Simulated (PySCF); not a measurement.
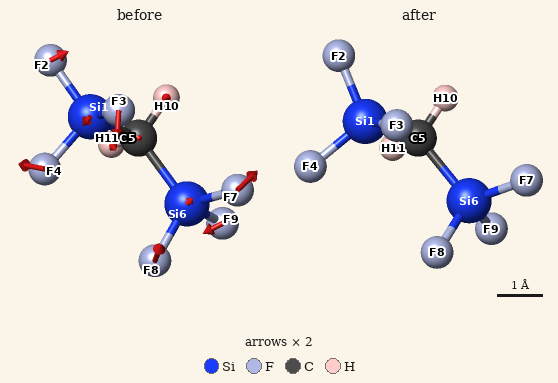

The structure of CH2F6Si2 before (left) and after (right) a relaxation, at one scale. The red arrows give the displacements, 2 times their true length.

A ball-and-stick model, seen from a free direction.

The start comes from GFN2-xTB. Its atoms were then displaced at random by about 0.03 Å.

These are results of PBE0-D3(BJ)/def2-SVP geometry optimisation, gas phase (PySCF 2.14.0, density-fitted response routines), not measurements. 

Q: Summarise the run.

A: The largest move after the best rigid fit is that of F4, 0.44 Å. Largest moves by element: F 0.44 Å, Si 0.16 Å, H 0.11 Å, C 0.04 Å. Among the contacts that change: Si1–F3 1.478 → 1.601 Å, Si6–F8 1.556 → 1.601 Å, Si1–C5 1.882 → 1.838 Å, C5–H10 1.135 → 1.103 Å. Among the angles between lasting bonds that change: F3–Si1–C5 118.2° → 110.8°, F3–Si1–F4 102.7° → 108.3°, H10–C5–H11 102.1° → 107.1°. The energy falls by 0.631 eV in 19 geometry steps.

Run time: a run of the PBE0-D3(BJ)/def2-SVP geometry optimisation behind this (11 atoms in its input) needed 1.7 min (wall time) on one thread of AMD EPYC 9R45, with a peak memory of 0.54 GiB. The host was shared, so the time is rough.
